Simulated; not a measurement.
C6H4F2

The calculation's input:

```
crystal:
  periodic: [false, false, false]
  atoms:
    - {symbol: F, position_ang: [0.625703, -1.619322, 2.058641]}
    - {symbol: C, position_ang: [0.329373, -0.811595, 1.036212]}
    - {symbol: C, position_ang: [1.308778, 0.024476, 0.535780]}
    - {symbol: C, position_ang: [0.982804, 0.855439, -0.525324]}
    - {symbol: C, position_ang: [-0.290709, 0.851815, -1.073851]}
    - {symbol: C, position_ang: [-1.232000, -0.004167, -0.535406]}
    - {symbol: F, position_ang: [-2.464544, -0.020971, -1.051303]}
    - {symbol: C, position_ang: [-0.952018, -0.848893, 0.521278]}
    - {symbol: H, position_ang: [2.297893, 0.016019, 0.974472]}
    - {symbol: H, position_ang: [1.736031, 1.518923, -0.932811]}
    - {symbol: H, position_ang: [-0.560086, 1.494328, -1.901790]}
    - {symbol: H, position_ang: [-1.704124, -1.511354, 0.928100]}
basis:
  gaussian: {orbitals: def2-TZVPP}
hamiltonian: {xc: pbe0, dispersion: d4}
output: {orbitals: {seedname: orbitals}}
```

Command:

```sh
dft run in.yaml --threads 2 --pin off --events-out ev --progress --plain --max-ram 22528MiB --backend cuda --devices 0, --max-vram 18GiB
```

Geometry: PBE0-D4/def2-TZVP.

All numbers below come from RKS PBE0-D4/def2-TZVPP.

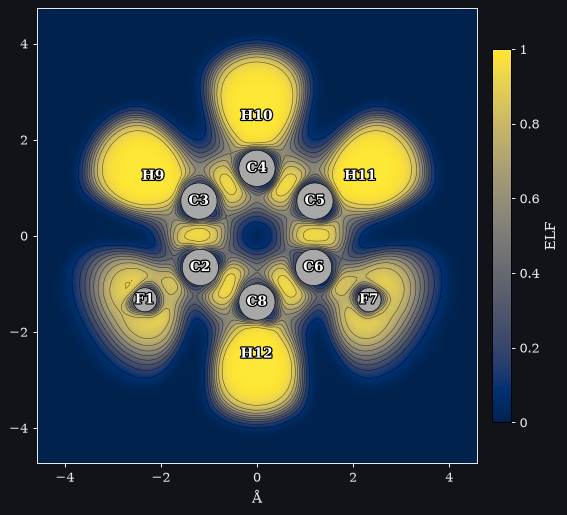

Figure 1. ELF on the molecular plane. Grey discs cover the atomic cores.

### Interpret the plot.

The section cuts through F, C and H sites.
C–F (1.34 Å): the ELF peaks at about 0.85 between the atoms, as expected for a shared but strongly polarised pair.
C–C (1.38 Å): the ELF peaks at about 0.95 between the atoms; a covalent bond.
C–H (1.08 Å): the ELF climbs to about 1 towards the hydrogen, as it does in any bond to H: an ordinary covalent bond to hydrogen.
The ELF also peaks beside F7 and F1, away from the bonds: lone-pair regions.

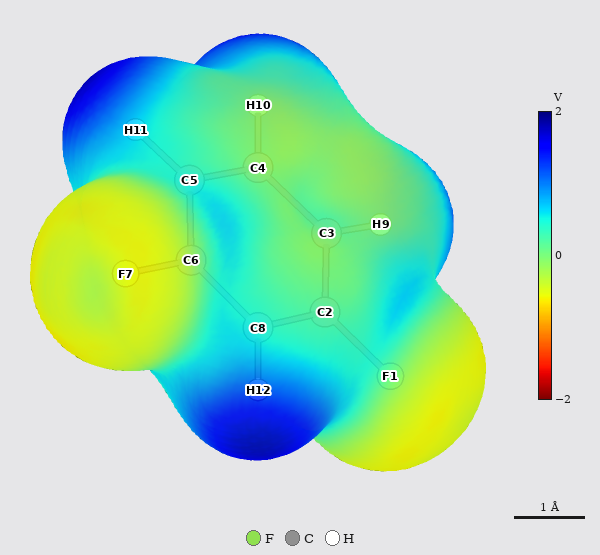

Figure 2. The electrostatic potential painted on the density surface at 0.004 e/bohr³, seen at a tilt; red is negative and blue positive.

### Describe the electrostatic potential map.

The most negative region (about −0.6 V, or −14 kcal/mol for a unit charge) lies over F1 and F7, the most positive (about +1.8 V, or +42 kcal/mol for a unit charge) over H9, H10, H11 and H12.

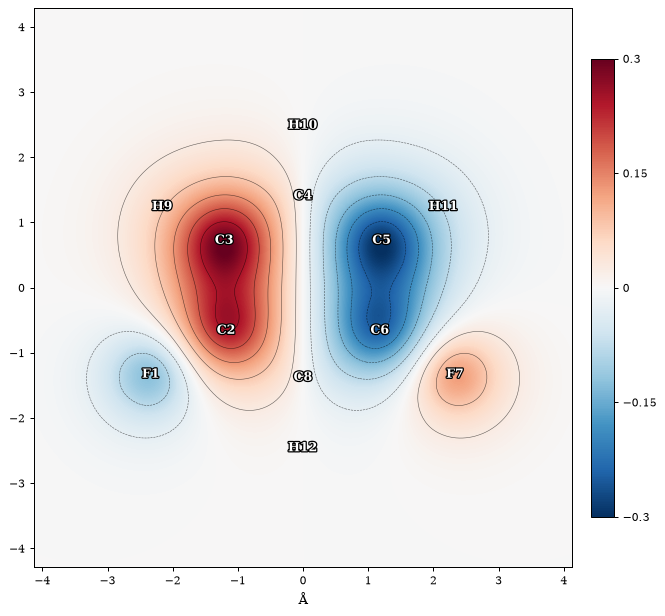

Figure 3. One frontier orbital on a plane 0.8 Å above the molecular plane (values in Å⁻³ᐟ²; the overall sign is arbitrary).

### Which orbital is it: HOMO or LUMO?

The HOMO, at −7.35 eV. Its weight (Hirshfeld) is mainly on C3 (about 20 %), C5 (about 20 %), C6 (about 15 %), C2 (about 15 %), F7 (about 5 %) and F1 (about 5 %); it changes sign across the molecular plane (π type); π-bonding across C2–C3 and C5–C6.

Run time: the PBE0-D4/def2-TZVPP single point behind this (12 atoms in its input) took 2.1 s (wall time) on one NVIDIA H100 GPU, with 2 threads of AMD EPYC 7R13. The host and GPU were shared, so the time is rough. The program was a development build.
